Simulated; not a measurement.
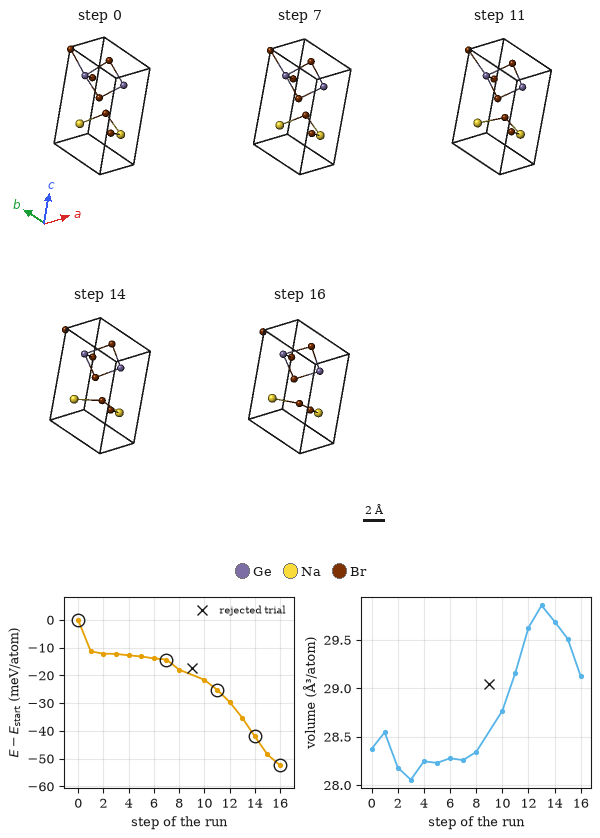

Frames of a relaxation of crystalline NaGeBr$_{3}$ (built on the BiSbTe3-160 type type), marked on the history of the run. The picture is a ball-and-stick view of the cell of the calculation, reduced to other axes, seen from a free direction. Lengths and directions refer to the drawn axes.

Case: shaken.

Computed with an electronic-structure code, DFT, PBEsol, plane waves, PAW.

Input file:
```yaml
crystal:
  lattice:
    - [2.0579874496, 1.3045908061, 9.3905511721]
    - [-2.1371233176, 1.2803668117, 9.411256655]
    - [-0.1210930571, -4.6204255238, 18.7312680827]
  atoms:
    - { symbol: Ge, position: [0.5871141899, 0.5766655482, 0.315202143] }
    - { symbol: Na, position: [0.3989314448, 0.4236554655, 0.2053749742] }
    - { symbol: Br, position: [0.9762442516, 1.0078329874, 0.4925809061] }
    - { symbol: Br, position: [0.7856508536, 0.7813271877, 0.3945316643] }
    - { symbol: Br, position: [0.2170798565, 0.215379616, 0.1075304895] }
    - { symbol: Ge, position: [0.5963762568, 0.6055688574, 0.7993811808] }
    - { symbol: Na, position: [0.4185253383, 0.3886477834, 0.7115710055] }
    - { symbol: Br, position: [0.9842420369, 0.9820285171, 1.0060690945] }
    - { symbol: Br, position: [0.7737241037, 0.8100689461, 0.8898210013] }
    - { symbol: Br, position: [0.2266960425, 0.1936538491, 0.6165767717] }
kpoints:
  mp_grid: { grid: [6, 6, 4] }
hamiltonian:
  xc: pbesol
scf:
  occupations: { method: fermi_dirac, width: 0.05 }
relax:
  f_tol: 0.01
  cell: {}
  max_steps: 120
output:
  write_density: true
  write_potential: true
  elf: true
  volumetric_format: npy
```

Run as
```bash
dft run input.yaml --threads 2 --pin off --max-ram 2211MiB --backend cpu --events-out ev --progress --plain --runs-dir out
```

Describe the path.

The run was cut off at its time limit before the relaxation converged, so the last structure is only a point on the way. The energy falls by 52.3 meV per atom in 15 accepted moves (16 points after the start). The largest force component goes from 0.52 to 0.32 eV/Å. The pressure goes from 0.12 to −0.12 GPa. The line search rejected the trial step at point 9 of the run. Br4 moves most relative to the cell: 1.25 Å along [1 1 −3]. By element the largest moves are Br 1.25 Å, Ge 0.50 Å, Na 0.47 Å. Cell: a unchanged at 4.195 Å, b 7.206 → 8.102 Å (+12.4 %), c 9.702 → 8.935 Å (−7.9 %), α 81.7° → 81.1°, β 78.0° → 76.1°, γ 89.3° → 88.7°. Volume +2.6 %. Some distances before and after: Na2–Br3 3.475 → 4.521 Å, Br5–Ge6 2.826 → 3.454 Å, Ge1–Br8 3.026 → 3.414 Å, Br3–Na7 3.503 → 3.118 Å. Among the angles between lasting bonds that change: Br4–Na2–Br8 158.8° → 122.7°, Br4–Na7–Br8 161.8° → 127.1°, Br4–Na2–Br9 102.0° → 130.4°. The space group stays P1 (No. 1). From step 0 to 7: Br atoms move most (0.19 Å), volume −0.4 %, energy −14.3 meV per atom. From step 7 to 11: Br4 moves most (0.33 Å), volume +3.2 %, energy −10.8 meV per atom. From step 11 to 14: Br4 moves most (0.51 Å), volume +1.8 %, energy −16.8 meV per atom. From step 14 to 16: Br4 moves most (0.35 Å), volume −1.9 %, energy −10.4 meV per atom.

Limits of the set-up: layers or molecules are held without a dispersion correction, so their spacing is unreliable.

The PBEsol relaxation behind this (10 atoms in its input) was stopped at its time limit after 25 min of wall time on 2 threads of Intel Xeon at 2.5 GHz (Skylake/Cascade Lake), with a peak memory of 1.3 GiB. The host was shared, and the program was a development build.
